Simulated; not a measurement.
**1 ML Cr on Rh(111), fcc site, 1 substrate layers: parallel and opposed starts**

Wanted: the moments of 1 ML Cr on Rh(111), fcc site, 1 substrate layers and the energy of each order that was tried.

Calculated with an electronic-structure code; PBE; plane-wave spin-polarised DFT, collinear, PAW, self-consistent single point; PAW set soft_1.

### Step 1. Set-up

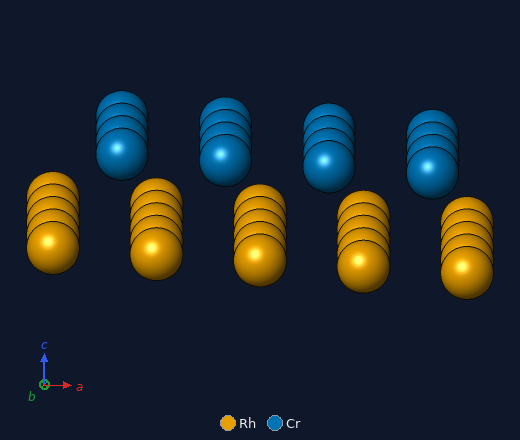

The cell as given, nearly edge on (rhodium orange, chromium blue). 4×4×1 cells are drawn. Some periodic images of atoms are drawn too.

The cell holds 2 atoms: 1 Rh and 1 Cr. Its edges and angles: a = 2.684 Å, b = 2.684 Å, c = 16.115 Å, α = 90.0°, β = 90.0°, γ = 120.0°. pseudomorphic film on a typed substrate lattice, hard-sphere layer spacings, unrelaxed, 14 A of vacuum. Vacuum lies along c.

Structure file:

```cif
data_structure
_symmetry_space_group_name_H-M 'P 1'
_symmetry_Int_Tables_number 1
_cell_length_a 2.6840
_cell_length_b 2.6840
_cell_length_c 16.1151
_cell_angle_alpha 90.000
_cell_angle_beta 90.000
_cell_angle_gamma 120.000
_cell_volume 100.53
loop_
_atom_site_label
_atom_site_type_symbol
_atom_site_fract_x
_atom_site_fract_y
_atom_site_fract_z
_atom_site_occupancy
Rh1 Rh 0.00000 0.00000 0.43438 1
Cr2 Cr 0.66667 0.33333 0.56562 1
```

### Step 2. Start 1: ferro +

A self-consistent run from these starting moments shows which magnetic state they lead to.

All moments start parallel, the simplest order.

The input, input.yaml:

```yaml
crystal:
  lattice:
    - [2.683965, 0.0, 0.0]
    - [-1.341983, 2.324382, 0.0]
    - [0.0, 0.0, 16.115081]
  atoms:
    - { symbol: Rh, position: [0.0, 0.0, 0.434376] }
    - { symbol: Cr, position: [0.666667, 0.333333, 0.565624], spin: 2.5 }
magnetization:
  spin_polarized: true
kpoints:
  mp_grid: { grid: [14, 14, 1] }
hamiltonian:
  xc: pbe
  pseudopotentials: { kind: paw, paw: { folder: soft_1 } }
scf:
  occupations: { method: fermi_dirac, width: 0.15 }
  lower_state_search: "off"
checkpoint:
  write: ground.run
  compress: false
  write_wavefunctions: false
  write_every: 100000
```

Command:

```console
$ dft run input.yaml --threads 4 --pin off --max-ram 8192MiB --backend cpu --events-out ev --progress --plain --runs-dir out
```

Numbers of over 12 decimals in the logs are rounded to 6 here.

The log of the run:

```text
Warning: the atoms were moved onto the symmetric positions of the space group found under crystal.symmetry.tolerance 1.0e-5 (fractional; no operation is sought that the atoms, as they stand in a round, miss by more than twice it, and no atom is moved by as much as it), and the run uses the moved positions. Before a round's move an operation carried an atom to 1.34e-6 Å from where it should land, the largest such dist [...]
band count auto-derived: 22 (N_el = 31.0; filled up to band 16; 21 by the electrons, moments and atoms)
Engine: dft, aarch64-unknown-linux-gnu
Pseudopotentials: kind: paw
Pseudopotential: Rh, paw, valence charge 17, recommended cutoff 420 eV (normal), soft_1/Rh.paw
Pseudopotential: Cr, paw, valence charge 14, recommended cutoff 420 eV (normal), soft_1/Cr.paw
Functional definition: PBE
  parameter kappa = 0.804
  parameter beta = 0.066725
  exchange = pbe_x(kappa = kappa, mu = beta*pi^2/3)
  correlation = pbe_c(beta = beta)
Crystal: 2 atoms, lattice volume = 100.535 Å³
Basis set: ecut = 420 eV, 2027 PW (Γ)
Bands: 22, of which v1, the nominal top of the filled ones, is band 16 counted from 1 (15 counted from 0)
Symmetry: 6 space group operations
Space group: P3m1 (ITA 156), of the structure as read, at distance tolerance 4.6e-5 Å
Magnetic group: BNS 156.49 (UNI 1279), of the structure as read, at distance tolerance 4.6e-5 Å
k-points: 24 of 196 (time reversal used)
Non-local potential: Rh, projectors of the file, l = 0: 3, l = 1: 2, l = 2: 2, l = 3: 1
Non-local potential: Cr, projectors of the file, l = 0: 3, l = 1: 2, l = 2: 3, l = 3: 1
PAW form: soft (Blöchl's): semilocal exchange-correlation on the pseudo side does not see the compensation charge
PAW one-centre angular grid: Rh, 590 points (default); XC on 64 Gauss nodes
PAW one-centre angular grid: Cr, 590 points (default); XC on 64 Gauss nodes
Initial density: superposition of atomic densities (neutral atoms: chi_scale 0, normalization atom)
Starting moments: Σ|m| = 2.5 μB on 1 of 2 sites
Initial wavefunctions: pseudopotential atomic-orbital guess
Functional: x = pbe(κ = 0.804, μ = 0.219515), c = pbe(β = 0.066725)
SCF iter   1: F=—  HF=-9780.761304 eV  |F-HF|=—  |Δ(HF+E_count)|=         —  Δρ=9.08e-2 (↑9.08e-2 ↓2.26e-2)  dr2=1.85e1  dr2_m=1.55e0  M=1.698 μB ∫|m|=1.796 μB  β_m=0.30  ethr=3.10e-3  ⟨swp⟩=7.5  Hψ=5442  notcnv=0
preconditioner: auto → LDOS  [metal: Δε(μ)=0.029 eV  Ē_g=6.354 eV  σ=0.150 eV  W_gap=0.05  n_scr=10 (ndim 8)  ℏωp=14.3 eV  f_vac=0.618  D(μ)=3.02/eV (n_scr^D=10)]
spin=Collinear: LDOS preconditioning applied to the charge; magnetization (m = ρ↑ − ρ↓) channel mixes plain (no charge-response kernel on spin).
SCF iter   2: F=—  HF=-9779.106632 eV  |F-HF|=—  |Δ(HF+E_count)|=    1.65e0  Δρ=4.83e-2 (↑4.83e-2 ↓1.63e-2)  dr2=8.23e0  dr2_m=4.57e-1  M=1.825 μB ∫|m|=1.954 μB  β_m=0.30  ethr=3.10e-3  ⟨swp⟩=3.0  Hψ=2657  notcnv=0
SCF iter   3: F=—  HF=-9778.719150 eV  |F-HF|=—  |Δ(HF+E_count)|=   3.87e-1  Δρ=1.40e-2 (↑1.40e-2 ↓1.21e-2)  dr2=9.05e-1  dr2_m=8.43e-2  M=1.933 μB ∫|m|=2.115 μB  β_m=0.30  ethr=3.10e-3  ⟨swp⟩=2.5  Hψ=2029  notcnv=0
SCF iter   4: F=—  HF=-9778.775554 eV  |F-HF|=—  |Δ(HF+E_count)|=   5.64e-2  Δρ=1.30e-2 (↑1.30e-2 ↓8.57e-3)  dr2=1.36e-1  dr2_m=9.23e-2  M=1.786 μB ∫|m|=2.021 μB  β_m=0.30  ethr=2.92e-3  ⟨swp⟩=2.1  Hψ=1494  notcnv=0
SCF iter   5: F=—  HF=-9778.805233 eV  |F-HF|=—  |Δ(HF+E_count)|=   2.97e-2  Δρ=8.82e-3 (↑7.50e-3 ↓8.82e-3)  dr2=4.21e-2  dr2_m=5.78e-2  M=1.720 μB ∫|m|=2.005 μB  β_m=0.30  ethr=4.38e-4  ⟨swp⟩=1.8  Hψ=1292  notcnv=0
SCF iter   6: F=—  HF=-9778.820173 eV  |F-HF|=—  |Δ(HF+E_count)|=   1.49e-2  Δρ=6.99e-3 (↑6.90e-3 ↓6.99e-3)  dr2=4.75e-3  dr2_m=4.39e-2  M=1.677 μB ∫|m|=1.964 μB  β_m=0.30  ethr=1.36e-4  ⟨swp⟩=2.1  Hψ=1275  notcnv=0
SCF iter   7: F=—  HF=-9778.827593 eV  |F-HF|=—  |Δ(HF+E_count)|=   7.42e-3  Δρ=6.18e-3 (↑5.69e-3 ↓6.18e-3)  dr2=3.25e-3  dr2_m=3.23e-2  M=1.637 μB ∫|m|=1.933 μB  β_m=0.30  ethr=1.53e-5  ⟨swp⟩=2.2  Hψ=1650  notcnv=0
SCF iter   8: F=—  HF=-9778.832306 eV  |F-HF|=—  |Δ(HF+E_count)|=   4.71e-3  Δρ=5.55e-3 (↑5.55e-3 ↓5.40e-3)  dr2=5.20e-4  dr2_m=2.76e-2  M=1.592 μB ∫|m|=1.892 μB  β_m=0.30  ethr=1.05e-5  ⟨swp⟩=1.1  Hψ=1077  notcnv=0
SCF iter   9: F=—  HF=-9778.836074 eV  |F-HF|=—  |Δ(HF+E_count)|=   3.77e-3  Δρ=4.99e-3 (↑4.99e-3 ↓4.71e-3)  dr2=1.94e-3  dr2_m=2.16e-2  M=1.560 μB ∫|m|=1.860 μB  β_m=0.30  ethr=1.68e-6  ⟨swp⟩=2.4  Hψ=1781  notcnv=0
SCF iter  10: F=—  HF=-9778.839220 eV  |F-HF|=—  |Δ(HF+E_count)|=   3.15e-3  Δρ=5.15e-3 (↑5.15e-3 ↓4.74e-3)  dr2=1.02e-3  dr2_m=2.25e-2  M=1.503 μB ∫|m|=1.813 μB  β_m=0.30  ethr=1.68e-6  ⟨swp⟩=2.1  Hψ=1504  notcnv=0
[...]
spin-set hold released at iteration 26 (site moments' squared step at or under half its running peak, from the soft ceiling on): the magnetisation degrees of freedom join the quasi-Newton model from the next iteration; the mixer history was flushed
[...]
SCF iter  36: F=—  HF=-9778.899947 eV  |F-HF|=—  |Δ(HF+E_count)|=   2.83e-6  Δρ=5.08e-5 (↑5.08e-5 ↓3.58e-5)  dr2=1.44e-5  dr2_m=1.66e-7  M=-0.001 μB ∫|m|=0.003 μB  β_m=0.78  ethr=1.29e-7  ⟨swp⟩=2.0  Hψ=1584  notcnv=0
SCF iter  37: F=—  HF=-9778.899947 eV  |F-HF|=—  |Δ(HF+E_count)|=   2.67e-9  Δρ=2.45e-5 (↑2.45e-5 ↓1.49e-5)  dr2=2.63e-6  dr2_m=1.06e-7  M=-0.001 μB ∫|m|=0.002 μB  β_m=0.89  ethr=4.64e-8  ⟨swp⟩=1.1  Hψ=1067  notcnv=0
SCF iter  38: F=—  HF=-9778.899947 eV  |F-HF|=—  |Δ(HF+E_count)|=   9.84e-8  Δρ=1.08e-5 (↑1.08e-5 ↓6.67e-6)  dr2=2.03e-7  dr2_m=1.75e-8  M=0.000 μB ∫|m|=0.000 μB  β_m=0.75  ethr=8.50e-9  ⟨swp⟩=2.2  Hψ=1410  notcnv=0
iter 39 did not close the SCF: its close was put off for a magnetic moment that had not settled (scf_convergence_deferred on its scf_iter line)
SCF iter  39: F=-9778.899947 eV  HF=-9778.899947 eV  |F-HF|=4.07e-8  |Δ(HF+E_count)|=   2.72e-8  Δρ=2.90e-6 (↑2.90e-6 ↓2.66e-6)  dr2=5.36e-8  dr2_m=3.96e-9  M=-0.000 μB ∫|m|=0.000 μB  β_m=0.66  ethr=3.23e-10  ⟨swp⟩=1.1  Hψ=3433  notcnv=0
iter 40 did not close the SCF: its close was put off for a magnetic moment that had not settled (scf_convergence_deferred on its scf_iter line)
SCF iter  40: F=-9778.899947 eV  HF=-9778.899947 eV  |F-HF|=1.15e-10  |Δ(HF+E_count)|=  4.97e-10  Δρ=1.16e-6 (↑1.16e-6 ↓9.91e-7)  dr2=2.13e-9  dr2_m=4.46e-10  M=-0.000 μB ∫|m|=0.000 μB  β_m=0.66  ethr=1.73e-10  ⟨swp⟩=1.0  Hψ=2764  notcnv=0
iter 41 did not close the SCF: its close was put off for a magnetic moment that had not settled (scf_convergence_deferred on its scf_iter line)
SCF iter  41: F=-9778.899947 eV  HF=-9778.899947 eV  |F-HF|=3.38e-10  |Δ(HF+E_count)|=   1.14e-9  Δρ=5.41e-7 (↑4.28e-7 ↓5.41e-7)  dr2=9.19e-10  dr2_m=5.41e-11  M=-0.000 μB ∫|m|=0.000 μB  β_m=0.75  ethr=6.88e-12  ⟨swp⟩=1.1  Hψ=3069  notcnv=0
SCF iter  42: F=-9778.899947 eV  HF=-9778.899947 eV  |F-HF|=8.73e-11  |Δ(HF+E_count)|=  3.49e-10  Δρ=2.19e-7 (↑2.19e-7 ↓1.72e-7)  dr2=1.55e-10  dr2_m=6.71e-12  M=-0.000 μB ∫|m|=0.000 μB  ethr=2.97e-12  ⟨swp⟩=1.0  Hψ=2826  notcnv=0
WARN: the starting moments were not kept: the SCF closed with an absolute magnetisation of 5.7e-6 μB, where they sum to 2.5 μB in size (1 site). That is at most 0.1 of that sum. Measured as dr2_m measures the in/out step, that magnetisation stands 1.0e-11 eV from none, at or under the dr2_threshold of 1.0e-7 eV: it is no larger than a step whose dr2_m would equal this threshold. The system may hold no moment; this SC [...]
SCF 1 converged in 42 iterations: F = -9778.899947 eV  dr2 = 1.55e-10
  greatest PAW one-centre occupation: 1.000 electrons in one spin orbital (limit 2), on the Cr atom at site 1 (counted from 0), in its partial waves of l = 0
SCF converged after 42 iterations
Magnetization: -0.0000 μB (15.5000 up, 15.5000 down)
Absolute magnetization: 0.0000 μB (∫|ρ↑−ρ↓|, with the PAW one-centre terms)
Spin contamination: 0.0000 ħ² per cell (⟨S²⟩ above its minimum at these occupations)
Per-site moments (μB) at R_I (Å): [(1.980102517126634e-6, 1.081565), (-2.58451703357304e-6, 1.081565)]
Free energy (F): -9778.899947 eV
Harris-Foulkes:  -9778.899947 eV  (|F-HF|=8.73e-11)
Internal energy: -9778.667103 eV  (E = F + TS)
E sigma→0 (E₀):  -9778.783525 eV
Entropy (-TS):   -0.232844 eV (-116.422 meV/atom)
Fermi energy:    1.723221 eV
--- Per-component energies (eV) ---
  E_band       = -816.352567
  E_kinetic    = 833.776234
  E_local      = -24359.871131  (includes V_loc(G=0)·N_el)
  E_nonlocal   = 342.800084
  E_hartree    = 11661.490628
  E_xc         = -313.975386
  E_vxc        = -395.608206  (∫ρ·V_xc dr)
  E_paw        = -4822.816762  (= ΣΔE_a)
  E_vpaw       = -560.431475  (= ΣTr[D̂ρ^β])
  E_aug_tail   = 0.000838  (compensation charges beyond the density's cutoff)
  E_ewald      = 6879.928392
  E_smearing   = -0.232844  (= −TS)
  E_closure    = 0.000000  (closes the sum)
  Σ components = -9778.899947   (vs F -9778.899947, Δ=0.00e0)
```

Wall time 7.6 s (4 threads of Arm Neoverse V2, shared host); peak memory 0.42 GiB.

The site moment vanishes on all atoms.

The run ends non-magnetic by the rule used here (no moment over 0.15 μB; the largest is 0.000).

### Step 3. Start 2: antiferro q=(0,1/2,0) +−

Wavevectors q are in fractions of the reciprocal vectors of the first cell as typed.

Opposed moments come next; the k mesh has the same density, so that energies compare.

The cell is doubled to 4 atoms to hold this order.

input.yaml, the sections that differ from step 2:

```yaml
crystal:
  lattice:
    - [2.683965, 0.0, 0.0]
    - [-2.683966, 4.648764, 0.0]
    - [0.0, 0.0, 16.115081]
  atoms:
    - { symbol: Rh, position: [0.0, 0.0, 0.434376] }
    - { symbol: Rh, position: [0.0, 0.5, 0.434376] }
    - { symbol: Cr, position: [0.666667, 0.1666665, 0.565624], spin: 2.5 }
    - { symbol: Cr, position: [0.666667, 0.6666665, 0.565624], spin: -2.5 }
kpoints:
  mp_grid: { grid: [14, 7, 1] }
# magnetization, hamiltonian, scf, checkpoint: as in step 2
```

The log of the run:

```text
[...]
Crystal: 4 atoms, lattice volume = 201.070 Å³
Basis set: ecut = 420 eV, 3963 PW (Γ)
Bands: 42, of which v1, the nominal top of the filled ones, is band 31 counted from 1 (30 counted from 0)
Symmetry: 2 space group operations
[...]
k-points: 32 of 98 (time reversal used)
[...]
Starting moments: Σ|m| = 5 μB on 2 of 4 sites
Starting magnetic order: antiferromagnet; a translation exchanges its spin sublattices: spin-degenerate at every k-point
[...]
SCF iter   1: F=—  HF=-19561.836411 eV  |F-HF|=—  |Δ(HF+E_count)|=         —  Δρ=6.01e-2 (↑6.01e-2 ↓6.01e-2)  dr2=2.88e1  dr2_m=2.26e0  M=0.000 μB ∫|m|=3.663 μB  β_m=0.30  ethr=3.10e-3  ⟨swp⟩=9.0  Hψ=6502  notcnv=0
[...]
SCF iter   7: F=—  HF=-19558.211967 eV  |F-HF|=—  |Δ(HF+E_count)|=   1.45e-2  Δρ=1.57e-3 (↑1.57e-3 ↓1.57e-3)  dr2=2.09e-3  dr2_m=4.07e-3  M=0.000 μB ∫|m|=5.601 μB  β_m=0.30  ethr=6.33e-6  ⟨swp⟩=2.0  Hψ=1827  notcnv=0
[...]
spin-set hold released at iteration 7 (site moments contracting): the magnetisation degrees of freedom join the quasi-Newton model from the next iteration; the mixer history was flushed
SCF iter   8: F=—  HF=-19558.227180 eV  |F-HF|=—  |Δ(HF+E_count)|=   1.52e-2  Δρ=1.86e-3 (↑1.86e-3 ↓1.86e-3)  dr2=2.35e-3  dr2_m=5.91e-3  M=0.000 μB ∫|m|=5.650 μB  β_m=0.43  ethr=3.37e-6  ⟨swp⟩=1.4  Hψ=1462  notcnv=0
[...]
SCF iter  16: F=-19558.251997 eV  HF=-19558.251997 eV  |F-HF|=7.06e-10  |Δ(HF+E_count)|=   8.92e-7  Δρ=1.77e-6 (↑1.77e-6 ↓1.76e-6)  dr2=7.55e-9  dr2_m=4.68e-9  M=0.000 μB ∫|m|=6.028 μB  ethr=6.70e-11  ⟨swp⟩=1.1  Hψ=4093  notcnv=0
SCF 1 converged in 16 iterations: F = -19558.251997 eV  dr2 = 7.55e-9
[...]
SCF converged after 16 iterations
Magnetization: 0.0000 μB (31.0000 up, 31.0000 down)
Absolute magnetization: 6.0531 μB (∫|ρ↑−ρ↓|, with the PAW one-centre terms)
[...]
Per-site moments (μB) at R_I (Å): [(0.00525346, 1.081565), (-0.00525346, 1.081565), (2.606437, 1.081565), (-2.606437, 1.081565)]
Free energy (F): -19558.251997 eV
[...]
Internal energy: -19557.865222 eV  (E = F + TS)
E sigma→0 (E₀):  -19558.058609 eV
Entropy (-TS):   -0.386775 eV (-96.694 meV/atom)
Fermi energy:    1.777362 eV
[...]
```

It took 7.3 s on 4 threads; peak memory 0.66 GiB; 28 s of CPU time.

Site moment by atom:

```
atom  site moment (μB)
 Rh1              0.01
 Rh2             -0.01
 Cr3              2.61
 Cr4             -2.61
```

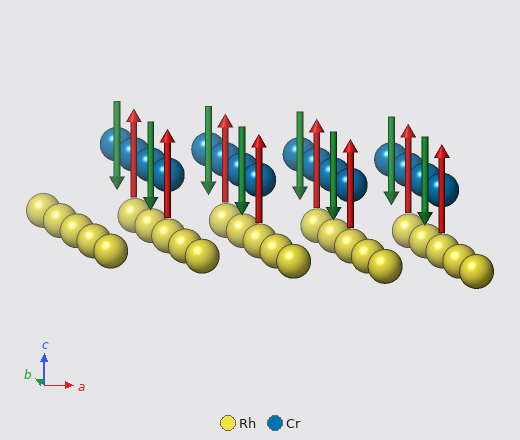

Site moment as arrows, the longest 2.61 μB. Up and down stand for the sign. Arrows give size and sign along the axis of quantisation, drawn up and down the page. The two directions have two colours. 4×2×1 cells are drawn. Some periodic images of atoms are drawn too.

The run ends antiferromagnetic, with moments up to 2.61 μB, 113 meV an atom below the first run in free energy.

### Step 4. Ranking

Lowest of the starts tried; no proof of the ground state; «order kept» is no where a typed moment turned over or fell under 0.15 μB. Ranking, by row:

```
             typed order        final state  order kept  energy over the lowest (meV an atom)  energy (meV a magnetic atom)  largest moment (μB)  net moment (μB a cell)  atoms
antiferro q=(0,1/2,0) +-  antiferromagnetic         yes                                     0                             0                2.606                       0      4
                 ferro +       non-magnetic          no                                   113                         226.1                    0                       0      2
```

### Step 5. Summary of results

| Item | Value |
| --- | --- |
| lowest state found | antiferromagnetic (typed antiferro q=(0,1/2,0) +−) |
| largest site moment in that state | 2.61 μB |
| net moment a cell in that state | 0 μB |
| next state | non-magnetic, 226 meV a magnetic atom higher |

In words: Of the runs that finished, the antiferromagnetic state from the start «antiferro q=(0,1/2,0) +−» lies lowest, with moments up to 2.61 μB, 226 meV a magnetic atom below the next, a non-magnetic state. That difference is the free energy gained by forming the moments at this smearing; at zero width it is larger. 1 of 2 starts lost or turned typed moments, so their energies belong to the state reached, not the one typed. A coupling run on the lowest state with moments reads a negative rotation (-63 meV a cell at q = (0.31, -0.31, 0.00) of its cell, a point of a coarse mesh), so another order, collinear or not, may lie lower; for orders in the ranking the self-consistent energies outweigh this reading.

Caveats: Only free energies at a smearing of 0.15 eV are compared; with states at the Fermi level the differences shift at zero width. Only the starts of this study were tried, which is no proof of the ground state: further patterns and wavevectors are not in the ranking. The program's own search for lower states was off in the run that this rests on.

[Logs and program files are shortened in this print: banners, set-up blocks, solver, clock and traceback lines can be left out without a mark of their own.]

[Logs are printed without paths, hosts, clocks, repeated set-up lines and the standing remarks that a program may print on its own settings, such as how far it seeks lower states.]

[Hosts, paths, dates, database ids (printed as entryN), source tags and the programs' standing remarks are cut or masked in the printed files.]

[Where a cell is said to come from a database of computed structures, the database is the Materials Project.]
